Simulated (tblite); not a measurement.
## Geometry relaxation, with input and output: Si$_{4}$H$_{6}$O$_{2}$F$_{4}$

- system: Si$_{4}$H$_{6}$O$_{2}$F$_{4}$
- method: GFN2-xTB geometry optimisation, gas phase (tblite 0.8.0)

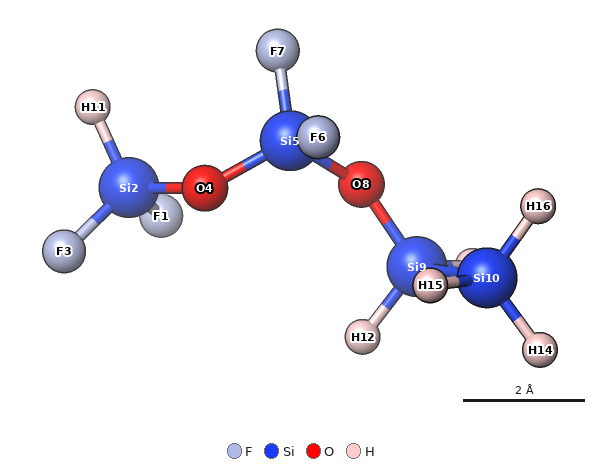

**Figure 1.** The input geometry (ball-and-stick view, seen at a tilt; atoms are numbered from 1 in the order of the input).

## Input file
```
{"job": {"xc": "GFN2-xTB", "basis": "xTB", "kind": "relax"}, "charge": 0, "multiplicity": 1}
F     -3.368800    -0.650100     0.953100
Si    -3.268200     0.793900     0.247400
F     -3.663500     1.913300     1.321400
O     -1.704900     1.043700    -0.198300
Si    -0.672700     0.288700    -1.208200
F      0.423300     1.344800    -1.702700
F     -1.484600    -0.237900    -2.488200
O      0.111000    -0.969100    -0.499200
Si     1.270300    -1.228600     0.649800
Si     3.237400    -0.114300     0.166600
H     -4.171300     0.858500    -0.915500
H      0.729700    -0.770600     1.959800
H      1.511700    -2.684900     0.759300
H      4.286500    -0.429600     1.175600
H      3.011200     1.365800     0.169000
H      3.745300    -0.514600    -1.165900
```

The first line tells a small driver script what to run in tblite; the rest is the geometry in Å.

Run on 1 CPU thread, shared host.

Launch command:
```bash
OMP_NUM_THREADS=1 python <driver script> task.json out
```

## The program's output
```
step      E/eV     max force
  0   -1020.60674    1.859
  1   -1020.72038    0.620
  2   -1020.78457    1.008
  3   -1020.81653    0.767
  4   -1020.83988    0.407
  5   -1020.86301    0.407
  6   -1020.88263    0.491
  7   -1020.89956    0.391
  8   -1020.91038    0.268
  9   -1020.91889    0.238
 10   -1020.92602    0.293
 11   -1020.93122    0.247
 12   -1020.93504    0.149
 13   -1020.93850    0.142
 14   -1020.94215    0.220
 15   -1020.94554    0.235
 16   -1020.94754    0.129
 17   -1020.94845    0.064
 18   -1020.94923    0.062
 19   -1020.95039    0.122
 20   -1020.95231    0.165
 21   -1020.95497    0.162
 22   -1020.95755    0.106
 23   -1020.95920    0.096
 24   -1020.96013    0.091
 25   -1020.96101    0.083
 26   -1020.96215    0.072
 27   -1020.96326    0.071
 28   -1020.96399    0.057
 29   -1020.96436    0.040
 30   -1020.96436    0.040
 31   -1020.96452    0.038
 32   -1020.96524    0.058
 33   -1020.96548    0.053
 34   -1020.96590    0.041
 35   -1020.96606    0.042
 36   -1020.96629    0.052
 37   -1020.96662    0.077
 38   -1020.96708    0.080
 39   -1020.96745    0.048
 40   -1020.96765    0.026
 41   -1020.96779    0.030
 42   -1020.96799    0.053
 43   -1020.96827    0.066
 44   -1020.96859    0.057
 45   -1020.96885    0.034
 46   -1020.96904    0.033
 47   -1020.96921    0.040
 48   -1020.96941    0.048
 49   -1020.96963    0.046
 50   -1020.96987    0.044
 51   -1020.97010    0.034
 52   -1020.97031    0.029
 53   -1020.97047    0.028
 54   -1020.97063    0.035
 55   -1020.97082    0.039
 56   -1020.97104    0.035
 57   -1020.97126    0.037
 58   -1020.97145    0.030
 59   -1020.97164    0.037
 60   -1020.97185    0.043
 61   -1020.97206    0.035
 62   -1020.97223    0.028
 63   -1020.97236    0.029
 64   -1020.97252    0.033
 65   -1020.97277    0.032
 66   -1020.97310    0.043
 67   -1020.97343    0.042
 68   -1020.97372    0.045
 69   -1020.97407    0.056
 70   -1020.97437    0.102
 71   -1020.97481    0.052
 72   -1020.97526    0.032
 73   -1020.97566    0.028
 74   -1020.97605    0.062
 75   -1020.97641    0.076
 76   -1020.97695    0.042
 77   -1020.97733    0.041
 78   -1020.97772    0.062
 79   -1020.97738    0.142
 80   -1020.97844    0.048
 81   -1020.97894    0.044
 82   -1020.97294    0.365
 83   -1020.98051    0.057
 84   -1020.98132    0.050
 85   -1020.97434    0.422
 86   -1020.98258    0.044
 87   -1020.98330    0.038
 88   -1020.98240    0.236
 89   -1020.98442    0.042
 90   -1020.98483    0.050
 91   -1020.98553    0.141
 92   -1020.98632    0.075
 93   -1020.98766    0.041
 94   -1020.99036    0.056
 95   -1020.99037    0.200
 96   -1020.99202    0.056
 97   -1020.99245    0.043
 98   -1020.99296    0.067
 99   -1020.99339    0.044
100   -1020.99498    0.056
101   -1020.99592    0.083
102   -1020.99660    0.080
103   -1020.99699    0.087
104   -1020.99767    0.083
105   -1020.99857    0.088
106   -1020.99975    0.092
107   -1021.00086    0.099
108   -1021.00173    0.116
109   -1021.00246    0.111
110   -1021.00349    0.100
111   -1021.00543    0.105
112   -1021.00750    0.098
113   -1021.00919    0.086
114   -1021.01036    0.081
115   -1021.01111    0.078
116   -1021.01190    0.077
117   -1021.01282    0.089
118   -1021.01377    0.084
119   -1021.01442    0.052
120   -1021.01477    0.038
121   -1021.01506    0.033
122   -1021.01531    0.044
123   -1021.01553    0.032
124   -1021.01573    0.032
125   -1021.01593    0.033
126   -1021.01616    0.035
127   -1021.01637    0.031
128   -1021.01651    0.023
129   -1021.01661    0.026
130   -1021.01669    0.029
131   -1021.01679    0.025
132   -1021.01690    0.028
133   -1021.01700    0.028
134   -1021.01711    0.027
135   -1021.01721    0.027
136   -1021.01731    0.025
137   -1021.01740    0.024
138   -1021.01748    0.023
139   -1021.01755    0.026
140   -1021.01763    0.024
141   -1021.01771    0.031
142   -1021.01778    0.028
143   -1021.01783    0.025
144   -1021.01788    0.021
145   -1021.01792    0.017
146   -1021.01799    0.024
147   -1021.01807    0.030
148   -1021.01817    0.028
149   -1021.01826    0.026
150   -1021.01835    0.032
151   -1021.01847    0.043
152   -1021.01867    0.048
153   -1021.01897    0.044
154   -1021.01928    0.053
155   -1021.01954    0.045
156   -1021.01975    0.038
157   -1021.02003    0.046
158   -1021.02041    0.048
159   -1021.02082    0.052
160   -1021.02105    0.030
161   -1021.02114    0.020
162   -1021.02120    0.020
163   -1021.02127    0.041
164   -1021.02137    0.042
165   -1021.02151    0.023
166   -1021.02158    0.021
167   -1021.02164    0.019
168   -1021.02170    0.013
169   -1021.02174    0.011
170   -1021.02177    0.012
171   -1021.02178    0.011
172   -1021.02180    0.009
173   -1021.02182    0.007
174   -1021.02183    0.008
175   -1021.02184    0.007
176   -1021.02185    0.008
177   -1021.02186    0.009
178   -1021.02189    0.016
179   -1021.02195    0.021
180   -1021.02205    0.030
181   -1021.02216    0.037
182   -1021.02227    0.046
183   -1021.02237    0.044
184   -1021.02249    0.036
185   -1021.02259    0.032
186   -1021.02271    0.026
187   -1021.02284    0.027
188   -1021.02299    0.033
189   -1021.02311    0.036
190   -1021.02321    0.063
191   -1021.02332    0.036
192   -1021.02345    0.032
193   -1021.02360    0.029
194   -1021.02365    0.019
195   -1021.02369    0.016
196   -1021.02371    0.012
197   -1021.02374    0.022
198   -1021.02378    0.025
199   -1021.02383    0.022
200   -1021.02387    0.013
201   -1021.02389    0.020
202   -1021.02393    0.019
203   -1021.02398    0.022
204   -1021.02404    0.023
205   -1021.02408    0.025
206   -1021.02414    0.017
207   -1021.02417    0.018
208   -1021.02424    0.028
209   -1021.02426    0.012
210   -1021.02429    0.011
211   -1021.02433    0.010
212   -1021.02434    0.013
213   -1021.02438    0.013
214   -1021.02438    0.015
215   -1021.02440    0.011
216   -1021.02441    0.012
217   -1021.02444    0.014
218   -1021.02446    0.012
219   -1021.02448    0.013
220   -1021.02451    0.011
221   -1021.02453    0.012
222   -1021.02456    0.013
223   -1021.02457    0.012
224   -1021.02459    0.014
225   -1021.02461    0.016
226   -1021.02464    0.015
227   -1021.02465    0.017
228   -1021.02467    0.013
229   -1021.02469    0.013
230   -1021.02471    0.016
231   -1021.02472    0.013
232   -1021.02474    0.014
233   -1021.02476    0.011
234   -1021.02478    0.012
235   -1021.02481    0.012
236   -1021.02485    0.013
237   -1021.02487    0.010
238   -1021.02489    0.011
239   -1021.02491    0.015
240   -1021.02495    0.017
241   -1021.02499    0.017
242   -1021.02503    0.016
243   -1021.02507    0.015
244   -1021.02511    0.016
245   -1021.02518    0.018
246   -1021.02525    0.020
247   -1021.02531    0.020
248   -1021.02536    0.016
249   -1021.02539    0.016
250   -1021.02541    0.011
251   -1021.02542    0.010
252   -1021.02543    0.013
253   -1021.02545    0.014
254   -1021.02546    0.010
255   -1021.02547    0.005
256   -1021.02547    0.004
```

## Trajectory as extended XYZ (Å, eV, eV/Å), 12 frames, from step=0 to step=256
```
16
Properties=species:S:1:pos:R:3:forces:R:3 step=0 energy=-1020.60674
F    -3.3688   -0.6501    0.9531    0.0620   0.7860  -0.1930
Si   -3.2682    0.7939    0.2474    0.2210  -0.0760  -0.5530
F    -3.6635    1.9133    1.3214    0.3620  -0.5380  -0.3470
O    -1.7049    1.0437   -0.1983   -0.4760  -0.5420  -0.2330
Si   -0.6727    0.2887   -1.2082    0.5300  -1.0730   0.8000
F     0.4233    1.3448   -1.7027   -0.5660  -0.3050   0.1640
F    -1.4846   -0.2379   -2.4882    0.4720   0.2340   0.6050
O     0.1110   -0.9691   -0.4992   -0.9290   1.3810  -0.8270
Si    1.2703   -1.2286    0.6498    0.5190   0.0270   0.7290
Si    3.2374   -0.1143    0.1666   -0.1350   0.2950  -0.1040
H    -4.1713    0.8585   -0.9155    0.4270  -0.0400   0.6600
H     0.7297   -0.7706    1.9598   -0.1050  -0.1480  -0.3490
H     1.5117   -2.6849    0.7593   -0.4430   0.1730  -0.2490
H     4.2865   -0.4296    1.1756   -0.2580   0.1150  -0.2950
H     3.0112    1.3658    0.1690    0.2490  -0.4470  -0.0240
H     3.7453   -0.5146   -1.1659    0.0710   0.1580   0.2150
16
Properties=species:S:1:pos:R:3:forces:R:3 step=23 energy=-1020.95920
F    -3.4388   -0.5870    1.0118    0.0520  -0.0300   0.0040
Si   -3.2696    0.7724    0.2065   -0.0390   0.0050   0.0150
F    -3.4675    1.8838    1.3191    0.0290   0.0420   0.0160
O    -1.7576    0.9416   -0.2903   -0.0390  -0.0870  -0.0120
Si   -0.6257    0.2534   -1.1938    0.0250   0.0140   0.0010
F     0.2965    1.4521   -1.6745    0.0120  -0.0110  -0.0270
F    -1.2827   -0.3726   -2.4947    0.0220   0.0230   0.0320
O     0.2041   -0.8654   -0.4603   -0.0260   0.0270   0.0000
Si    1.3078   -1.2260    0.7304   -0.0450  -0.0100   0.0380
Si    3.2356   -0.0857    0.1648   -0.0550  -0.0240  -0.0010
H    -4.2286    0.8562   -0.8527   -0.0470   0.0220  -0.0310
H     0.6587   -0.8344    1.9914    0.0050  -0.0010  -0.0330
H     1.2482   -2.6915    0.6462    0.0300   0.0410  -0.0090
H     4.2876   -0.3944    1.1420    0.0250   0.0110  -0.0080
H     3.0814    1.3752    0.1369    0.0080  -0.0140   0.0230
H     3.7430   -0.4688   -1.1590    0.0440  -0.0060  -0.0070
16
Properties=species:S:1:pos:R:3:forces:R:3 step=46 energy=-1020.96904
F    -3.4215   -0.5841    1.0319   -0.0120  -0.0200   0.0080
Si   -3.3043    0.7730    0.2132    0.0210  -0.0080   0.0150
F    -3.4087    1.8932    1.3315    0.0000   0.0150   0.0050
O    -1.8218    0.9049   -0.3703    0.0090  -0.0090  -0.0300
Si   -0.6343    0.2480   -1.2198    0.0240  -0.0100  -0.0150
F     0.2900    1.4543   -1.6765   -0.0110   0.0170  -0.0050
F    -1.2293   -0.3898   -2.5434    0.0000  -0.0030  -0.0010
O     0.1948   -0.8501   -0.4549   -0.0070   0.0020   0.0110
Si    1.3002   -1.2114    0.7323    0.0070   0.0180  -0.0210
Si    3.2463   -0.0953    0.1759    0.0000  -0.0040   0.0050
H    -4.3246    0.8810   -0.7874   -0.0010   0.0030   0.0070
H     0.6341   -0.8252    1.9834    0.0140  -0.0050   0.0000
H     1.2790   -2.6751    0.6337   -0.0140   0.0050   0.0020
H     4.3025   -0.4097    1.1493   -0.0200   0.0040   0.0050
H     3.1028    1.3667    0.1644    0.0100  -0.0100   0.0010
H     3.7873   -0.4716   -1.1391   -0.0200   0.0060   0.0130
16
Properties=species:S:1:pos:R:3:forces:R:3 step=69 energy=-1020.97407
F    -3.3692   -0.5951    1.0803    0.0220  -0.0080  -0.0090
Si   -3.2966    0.7547    0.2439   -0.0470  -0.0200   0.0220
F    -3.2387    1.8712    1.3707    0.0120   0.0120   0.0000
O    -1.9127    0.8419   -0.5436    0.0110   0.0150   0.0080
Si   -0.6435    0.2376   -1.3055   -0.0230   0.0280  -0.0080
F     0.2369    1.4861   -1.7340    0.0210   0.0010   0.0020
F    -1.1383   -0.4404   -2.6487    0.0020  -0.0240  -0.0180
O     0.1851   -0.8063   -0.4705    0.0120   0.0080  -0.0100
Si    1.2738   -1.1782    0.7238    0.0060  -0.0080  -0.0060
Si    3.2485   -0.0889    0.2122   -0.0290  -0.0350   0.0120
H    -4.4215    0.8986   -0.6323    0.0030   0.0070   0.0030
H     0.6120   -0.7882    1.9786    0.0050  -0.0110  -0.0440
H     1.2252   -2.6422    0.6122    0.0170   0.0310   0.0320
H     4.2605   -0.4559    1.2121    0.0130   0.0160   0.0120
H     3.1561    1.3775    0.2163   -0.0060  -0.0180   0.0050
H     3.8148   -0.4634   -1.0916   -0.0180   0.0050  -0.0010
16
Properties=species:S:1:pos:R:3:forces:R:3 step=93 energy=-1020.98766
F    -3.1138   -0.6652    1.1331   -0.0220   0.0140   0.0230
Si   -3.1934    0.6880    0.3025    0.0180   0.0100   0.0080
F    -2.7523    1.7826    1.3680    0.0290  -0.0260   0.0050
O    -2.1247    0.6427   -0.8810   -0.0020   0.0010   0.0030
Si   -0.6945    0.2416   -1.4811   -0.0050   0.0060  -0.0140
F     0.0379    1.5920   -1.8799    0.0140   0.0020   0.0200
F    -0.9654   -0.5288   -2.8381   -0.0070  -0.0060  -0.0030
O     0.2087   -0.6434   -0.5471   -0.0060  -0.0140  -0.0240
Si    1.1744   -1.0994    0.7168   -0.0230   0.0080  -0.0060
Si    3.2205   -0.1069    0.3174   -0.0330  -0.0040   0.0070
H    -4.4921    0.9563   -0.2386    0.0240  -0.0290  -0.0160
H     0.4481   -0.6675    1.9182   -0.0090  -0.0120  -0.0080
H     1.0718   -2.5619    0.6165   -0.0020   0.0380   0.0160
H     4.1951   -0.5119    1.3389    0.0010  -0.0240   0.0000
H     3.1751    1.3597    0.3630    0.0070   0.0280  -0.0170
H     3.7971   -0.4689   -0.9847    0.0160   0.0080   0.0070
16
Properties=species:S:1:pos:R:3:forces:R:3 step=116 energy=-1021.01190
F    -2.9344   -0.7375    1.2382    0.0110  -0.0190   0.0040
Si   -3.0060    0.5981    0.3794   -0.0020  -0.0220   0.0730
F    -2.2769    1.6424    1.3300    0.0280   0.0290   0.0370
O    -2.1725    0.4199   -0.9684    0.0420   0.0120  -0.0630
Si   -0.7241    0.2099   -1.6271    0.0550  -0.0090   0.0180
F    -0.1000    1.6407   -1.9237   -0.0320  -0.0260   0.0220
F    -0.9572   -0.4721   -3.0342   -0.0240  -0.0140  -0.0070
O     0.2675   -0.6630   -0.7700   -0.0080  -0.0080   0.0170
Si    1.0278   -0.9855    0.6706   -0.0200   0.0120  -0.0230
Si    3.1317   -0.0797    0.3995    0.0100  -0.0060  -0.0240
H    -4.3436    0.9753    0.0492   -0.0500   0.0180  -0.0470
H     0.1659   -0.4436    1.7319    0.0260  -0.0170  -0.0490
H     0.9332   -2.4518    0.7085   -0.0440   0.0320  -0.0030
H     4.0196   -0.5799    1.4556    0.0230   0.0000   0.0330
H     3.2000    1.3856    0.4600   -0.0220   0.0240   0.0170
H     3.7615   -0.4500   -0.8755    0.0100  -0.0060  -0.0050
16
Properties=species:S:1:pos:R:3:forces:R:3 step=139 energy=-1021.01755
F    -2.9017   -0.7606    1.2545    0.0020  -0.0020  -0.0090
Si   -2.9654    0.5834    0.4079    0.0040   0.0090   0.0090
F    -2.2120    1.6100    1.3607    0.0040   0.0000   0.0080
O    -2.1515    0.4060   -0.9538   -0.0010   0.0020   0.0010
Si   -0.7237    0.1944   -1.6536    0.0010  -0.0010   0.0000
F    -0.1106    1.6309   -1.9405    0.0000   0.0000  -0.0110
F    -1.0008   -0.4755   -3.0585   -0.0090  -0.0030  -0.0040
O     0.2902   -0.6889   -0.8347    0.0060  -0.0050  -0.0010
Si    1.0097   -0.9802    0.6327    0.0250   0.0060   0.0060
Si    3.1249   -0.0791    0.4142   -0.0110  -0.0040  -0.0050
H    -4.2979    0.9877    0.0784   -0.0090  -0.0030  -0.0030
H     0.1447   -0.3719    1.6512   -0.0080  -0.0050   0.0070
H     0.8452   -2.4368    0.7225    0.0050   0.0130  -0.0070
H     3.9898   -0.5693    1.4973   -0.0100   0.0050  -0.0110
H     3.1567    1.3893    0.4921    0.0010  -0.0130   0.0020
H     3.7950   -0.4304   -0.8465    0.0010   0.0000   0.0180
16
Properties=species:S:1:pos:R:3:forces:R:3 step=162 energy=-1021.02120
F    -2.8328   -0.8129    1.1828   -0.0160   0.0050  -0.0060
Si   -2.9138    0.5938    0.4460   -0.0040  -0.0010  -0.0030
F    -2.1641    1.5469    1.4754    0.0020   0.0020  -0.0110
O    -2.1060    0.5378   -0.9287    0.0190   0.0020  -0.0070
Si   -0.7429    0.2019   -1.7049   -0.0020  -0.0060  -0.0040
F    -0.1162    1.5827   -2.1732   -0.0040  -0.0090   0.0120
F    -1.1408   -0.5839   -3.0195    0.0000   0.0000   0.0160
O     0.3057   -0.6318   -0.8772    0.0120   0.0000   0.0020
Si    0.9933   -0.9710    0.5950   -0.0150  -0.0010   0.0080
Si    3.1093   -0.0639    0.4606    0.0080  -0.0060   0.0140
H    -4.2499    1.0121    0.1472    0.0000  -0.0040   0.0180
H     0.1054   -0.4015    1.6167   -0.0010  -0.0050  -0.0080
H     0.8402   -2.4310    0.6424   -0.0030   0.0130  -0.0150
H     3.9158   -0.5375    1.5942   -0.0020   0.0050   0.0000
H     3.1396    1.4045    0.5189    0.0000   0.0040  -0.0030
H     3.8496   -0.4371   -0.7518    0.0050   0.0010  -0.0120
16
Properties=species:S:1:pos:R:3:forces:R:3 step=186 energy=-1021.02271
F    -2.8644   -0.8277    1.1559   -0.0090  -0.0080   0.0090
Si   -2.8912    0.6021    0.4616   -0.0150  -0.0070   0.0170
F    -2.0885    1.4948    1.5052    0.0090   0.0090  -0.0040
O    -2.1025    0.5429   -0.9228   -0.0110   0.0120  -0.0130
Si   -0.7615    0.1985   -1.7317    0.0230   0.0000  -0.0050
F    -0.1959    1.5675   -2.2992   -0.0060  -0.0030   0.0010
F    -1.1851   -0.6733   -2.9834    0.0020   0.0040   0.0210
O     0.3528   -0.5383   -0.8985    0.0000  -0.0060  -0.0040
Si    0.9945   -0.9665    0.5706   -0.0090  -0.0030  -0.0010
Si    3.1143   -0.0581    0.4999   -0.0040   0.0090   0.0040
H    -4.2142    1.0858    0.2084    0.0020   0.0000  -0.0080
H     0.0801   -0.4547    1.6000    0.0160  -0.0040  -0.0200
H     0.8382   -2.4270    0.5402    0.0040   0.0040  -0.0020
H     3.8852   -0.5014    1.6695   -0.0010  -0.0090  -0.0040
H     3.1358    1.4116    0.5321    0.0020   0.0030  -0.0060
H     3.8948   -0.4471   -0.6837   -0.0040   0.0000   0.0140
16
Properties=species:S:1:pos:R:3:forces:R:3 step=209 energy=-1021.02426
F    -2.9404   -0.8334    1.0972    0.0010   0.0020   0.0060
Si   -2.8719    0.6354    0.4932    0.0010   0.0020   0.0030
F    -2.0165    1.4118    1.5871   -0.0030   0.0000  -0.0010
O    -2.0780    0.6194   -0.8893    0.0000  -0.0030  -0.0080
Si   -0.7982    0.1933   -1.7562    0.0010   0.0040  -0.0100
F    -0.3298    1.4879   -2.5403   -0.0010  -0.0060   0.0010
F    -1.2940   -0.8477   -2.8432    0.0040   0.0050   0.0090
O     0.4153   -0.3796   -0.9321    0.0050   0.0010   0.0010
Si    1.0202   -0.9735    0.4935    0.0060   0.0080  -0.0050
Si    3.1273   -0.0384    0.5668   -0.0060   0.0100  -0.0040
H    -4.1592    1.2187    0.2661    0.0000  -0.0020   0.0030
H     0.0714   -0.5879    1.5438   -0.0100   0.0000   0.0050
H     0.8943   -2.4260    0.3160   -0.0010  -0.0120  -0.0020
H     3.8031   -0.4381    1.8083    0.0030  -0.0080   0.0000
H     3.1441    1.4315    0.5459   -0.0030  -0.0020  -0.0010
H     4.0046   -0.4646   -0.5328    0.0020   0.0000   0.0030
16
Properties=species:S:1:pos:R:3:forces:R:3 step=232 energy=-1021.02474
F    -2.9490   -0.8186    1.1129    0.0000   0.0010   0.0010
Si   -2.8602    0.6467    0.5028    0.0030  -0.0010   0.0000
F    -1.9708    1.4055    1.5818   -0.0020   0.0060  -0.0010
O    -2.0923    0.6091   -0.8944   -0.0010  -0.0040  -0.0010
Si   -0.8099    0.1910   -1.7617   -0.0120   0.0050  -0.0060
F    -0.3975    1.4635   -2.6087    0.0020   0.0030  -0.0060
F    -1.2831   -0.9156   -2.7928   -0.0030   0.0010   0.0010
O     0.4368   -0.2914   -0.9287    0.0090  -0.0040  -0.0050
Si    1.0232   -0.9735    0.4646    0.0050  -0.0050   0.0040
Si    3.1257   -0.0355    0.5900    0.0020   0.0020   0.0090
H    -4.1379    1.2571    0.2946   -0.0040  -0.0010   0.0020
H     0.0596   -0.6499    1.5227   -0.0030   0.0000   0.0060
H     0.9027   -2.4165    0.2135    0.0020  -0.0030  -0.0020
H     3.7739   -0.4342    1.8469   -0.0010  -0.0020   0.0000
H     3.1380    1.4339    0.5648    0.0030   0.0020   0.0020
H     4.0333   -0.4627   -0.4844    0.0000   0.0000  -0.0050
16
Properties=species:S:1:pos:R:3:forces:R:3 step=256 energy=-1021.02547
F    -2.8850   -0.7800    1.1963   -0.0020  -0.0010   0.0010
Si   -2.8510    0.6517    0.5060    0.0010  -0.0010  -0.0010
F    -1.9605    1.4931    1.5208    0.0000   0.0010   0.0010
O    -2.1141    0.5550   -0.9048    0.0010   0.0000   0.0000
Si   -0.8175    0.1823   -1.7718    0.0010   0.0000   0.0000
F    -0.4228    1.4761   -2.5953    0.0010  -0.0010  -0.0020
F    -1.2693   -0.9137   -2.8232    0.0010   0.0010   0.0010
O     0.4348   -0.2930   -0.9420    0.0020   0.0000   0.0010
Si    1.0194   -0.9758    0.4525   -0.0010  -0.0010  -0.0010
Si    3.1209   -0.0390    0.6015   -0.0010  -0.0010  -0.0010
H    -4.1515    1.2113    0.2962   -0.0020   0.0020   0.0000
H     0.0519   -0.6575    1.5090    0.0000   0.0010   0.0010
H     0.9039   -2.4185    0.1958    0.0010   0.0000   0.0000
H     3.7722   -0.4922    1.8382    0.0010   0.0000   0.0000
H     3.1380    1.4302    0.6391   -0.0030   0.0000   0.0020
H     4.0230   -0.4213   -0.4943    0.0000   0.0010  -0.0020
```

## Key numbers

| quantity | value |
| --- | --- |
| outcome | converged |
| total energy | −1021.0255 eV |
| wall time | 2.1 s |
| peak memory | 0.2 GiB |

Hardware: one thread of Arm Neoverse V2. The machine was shared with other jobs.
